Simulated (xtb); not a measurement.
**C4H4S (SMILES C=CC=C=S) at GFN0-xTB**

Aim: the electronic atomisation energy of C4H4S at GFN0-xTB, from 4 runs. 

The calculation is run with xtb 6.7.1.

6 further runs of the same task are left out: 6 set aside as unsound or not needed.

## Step 1: Starting point

The species is C4H4S (9 atoms), meant as a singlet with charge 0. SMILES: `C=CC=C=S`. The coordinates come from a GFN2-xTB relaxation. This is one conformer, not always the lowest.

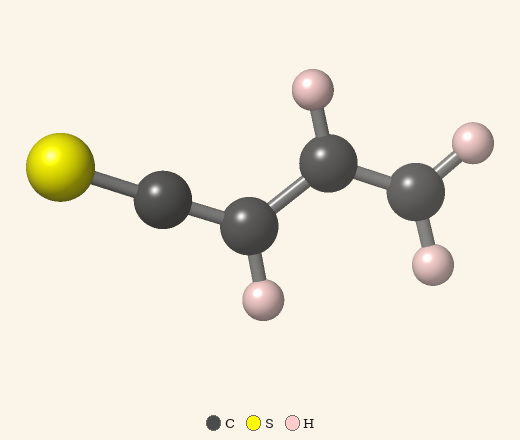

The structure, seen from a chosen angle (carbon dark grey, sulfur yellow, hydrogen pink).

## Step 2: Energy and forces at GFN0-xTB

mol.xyz reads:

```xyz
9

C      0.72654000    -0.87701000    -1.22314000
C      0.56916000    -0.14305000    -0.12556000
C     -0.71914000     0.31143000     0.34936000
C     -0.90253000     1.02476000     1.42756000
S     -1.10108000     1.87764000     2.71245000
H     -0.10912000    -1.17999000    -1.83132000
H      1.70155000    -1.19680000    -1.54497000
H      1.42172000     0.14997000     0.47072000
H     -1.58709000     0.03304000    -0.23510000
```

Launch:

```bash
$ xtb mol.xyz --gfn 0 --grad -u 0 -P 1 > xtb.out 2> xtb.err
```

The log of the run:

```text
* xtb version 6.7.1
[...]
          :  # basis functions                  34          :
[...]
          :  # electrons                        26          :
[...]
 Zeroth order Hamiltonian       ...        0 min,  0.000 sec ( 12.588%)
[...]
         ::                     SUMMARY                     ::
         :::::::::::::::::::::::::::::::::::::::::::::::::::::
         :: total energy             -13.851887231010 Eh    ::
         :: gradient norm              0.047807047563 Eh/a0 ::
         :: HOMO-LUMO gap              2.285692612317 eV    ::
         ::.................................................::
         :: H0 energy                -14.081872218890 Eh    ::
         :: repulsion energy           0.247779510995 Eh    ::
         :: electrostat energy        -0.015435670999 Eh    ::
         :: -> Gsolv                   0.000000000000 Eh    ::
         ::    -> Gsasa                0.000000000000 Eh    ::
         ::    -> Gshift               0.000000000000 Eh    ::
         :: dispersion energy         -0.002358852116 Eh    ::
         :: short-range corr.          0.000000000000 Eh    ::
         :: add. restraining           0.000000000000 Eh    ::
         :: total charge               0.000000000000 e     ::
         :::::::::::::::::::::::::::::::::::::::::::::::::::::
[...]
        13        2.0000           -0.3859968             -10.5035 (HOMO)
        14                         -0.3019991              -8.2178 (LUMO)
[...]
          | TOTAL ENERGY              -13.851887231010 Eh   |
          | GRADIENT NORM               0.047807047563 Eh/α |
          | HOMO-LUMO GAP               2.285692612317 eV   |
           -------------------------------------------------
[...]
```

Standard error:

```text
normal termination of xtb
```

Wall time 0.039 s (1 thread of Intel Xeon Platinum 8488C (Sapphire Rapids), shared host).

## Step 3: The C atom: a single-point energy at GFN0-xTB

coord reads:

```
$coord
      0.000000000000      0.000000000000      0.000000000000  c
$end
```

Launch:

```bash
$ xtb --scc --gfn 0 -u 2 --json -- coord > run.log
```

The log of the run:

```text
* xtb version 6.7.1
[...]
          :  # basis functions                   4          :
[...]
          :  # electrons                         4          :
[...]
 Zeroth order Hamiltonian       ...        0 min,  0.000 sec ( 20.430%)
[...]
         ::                     SUMMARY                     ::
         :::::::::::::::::::::::::::::::::::::::::::::::::::::
         :: total energy              -1.879860475670 Eh    ::
         :: gradient norm              0.000000000000 Eh/a0 ::
         :: HOMO-LUMO gap              0.000000000000 eV    ::
         ::.................................................::
         :: H0 energy                 -1.879860475670 Eh    ::
         :: repulsion energy           0.000000000000 Eh    ::
         :: electrostat energy         0.000000000000 Eh    ::
         :: -> Gsolv                   0.000000000000 Eh    ::
         ::    -> Gsasa                0.000000000000 Eh    ::
         ::    -> Gshift               0.000000000000 Eh    ::
         :: dispersion energy          0.000000000000 Eh    ::
         :: short-range corr.          0.000000000000 Eh    ::
         :: add. restraining           0.000000000000 Eh    ::
         :: total charge               0.000000000000 e     ::
         :::::::::::::::::::::::::::::::::::::::::::::::::::::
[...]
         3        0.6667           -0.3600528              -9.7975 (HOMO)
         4        0.6667           -0.3600528              -9.7975 (LUMO)
[...]
          | TOTAL ENERGY               -1.879860475670 Eh   |
          | GRADIENT NORM               0.000000000000 Eh/α |
          | HOMO-LUMO GAP               0.000000000000 eV   |
           -------------------------------------------------
[...]
```

Standard error:

```text
normal termination of xtb
```

It took 0.034 s on 1 thread of Intel Xeon Platinum 8488C (Sapphire Rapids), shared host.

## Step 4: The H atom: the energy at GFN0-xTB

.CHRG reads:

```
0
```

.UHF reads:

```
1
```

in.coord reads:

```
$coord angs
     0.0000000     0.0000000     0.0000000  H
$end
```

Launch:

```bash
$ xtb in.coord --json --gfn 0 > out.txt
```

The log of the run:

```text
* xtb version 6.7.1
[...]
          :  # basis functions                   2          :
[...]
          :  # electrons                         1          :
[...]
 Zeroth order Hamiltonian       ...        0 min,  0.000 sec ( 16.814%)
[...]
         ::                     SUMMARY                     ::
         :::::::::::::::::::::::::::::::::::::::::::::::::::::
         :: total energy              -0.438138811313 Eh    ::
         :: gradient norm              0.000000000000 Eh/a0 ::
         :: HOMO-LUMO gap              9.116254400000 eV    ::
         ::.................................................::
         :: H0 energy                 -0.438138811313 Eh    ::
         :: repulsion energy           0.000000000000 Eh    ::
         :: electrostat energy        -0.000000000000 Eh    ::
         :: -> Gsolv                   0.000000000000 Eh    ::
         ::    -> Gsasa                0.000000000000 Eh    ::
         ::    -> Gshift               0.000000000000 Eh    ::
         :: dispersion energy          0.000000000000 Eh    ::
         :: short-range corr.          0.000000000000 Eh    ::
         :: add. restraining           0.000000000000 Eh    ::
         :: total charge              -0.000000000000 e     ::
         :::::::::::::::::::::::::::::::::::::::::::::::::::::
[...]
         1        1.0000           -0.4381388             -11.9224 (HOMO)
         2                         -0.1031226              -2.8061 (LUMO)
[...]
          | TOTAL ENERGY               -0.438138811313 Eh   |
          | GRADIENT NORM               0.000000000000 Eh/α |
          | HOMO-LUMO GAP               9.116254400000 eV   |
           -------------------------------------------------
[...]
```

Standard error:

```text
normal termination of xtb
```

Wall time 0.034 s (1 thread of Intel Xeon Platinum 8488C (Sapphire Rapids), shared host).

## Step 5: The S atom: a single-point energy at GFN0-xTB

.CHRG is that of step 4.

.UHF reads:

```
2
```

coord reads:

```
$coord angs
     0.0000000     0.0000000     0.0000000  S
$end
```

Run the same way, it converges to -3.12779 Eh (log not shown).

## Step 6: Results

Level: GFN0-xTB.

| quantity | value |
| --- | --- |
| molecule: total energy | -13.85189 Eh |
| molecule: dipole moment | 1.72 D |
| molecule: HOMO energy | -10.50 eV |
| molecule: LUMO energy | -8.22 eV |
| molecule: HOMO–LUMO gap | 2.29 eV |
| molecule: dispersion energy | -6.19 kJ/mol |
| molecule: largest force on an atom | 1.989 eV/Å |
| molecule: mean polarisability (D4 model) | 65.4 bohr³ |
| C atom: total energy | -1.87986 Eh |
| C atom: dipole moment | 0.00 D |
| C atom: HOMO energy (partly filled) | -9.80 eV |
| C atom: LUMO energy | -9.80 eV |
| C atom: mean polarisability (D4 model) | 12.3 bohr³ |
| H atom: total energy | -0.43814 Eh |
| H atom: dipole moment | 0.00 D |
| H atom: HOMO energy (partly filled) | -11.92 eV |
| H atom: mean polarisability (D4 model) | 5.0 bohr³ |
| S atom: total energy | -3.12779 Eh |
| S atom: dipole moment | 0.00 D |
| S atom: HOMO energy (partly filled) | -11.19 eV |
| S atom: LUMO energy | -0.84 eV |
| S atom: mean polarisability (D4 model) | 19.6 bohr³ |
| electronic atomisation energy | 39.514 eV |

**Reading.** The method runs without spin polarisation, so open shells lack the exchange term that lowers high spin: such energies come out too high. The largest force (molecule) is 1.99 eV/Å: the shape isn't a stationary point for this species at this level. Taking the molecule apart into free atoms costs 39.51 eV (3812 kJ/mol), before zero-point energy and without spin-orbit coupling. Tight-binding and semi-empirical models aren't fitted to free atoms, so this value can be far from the true one.
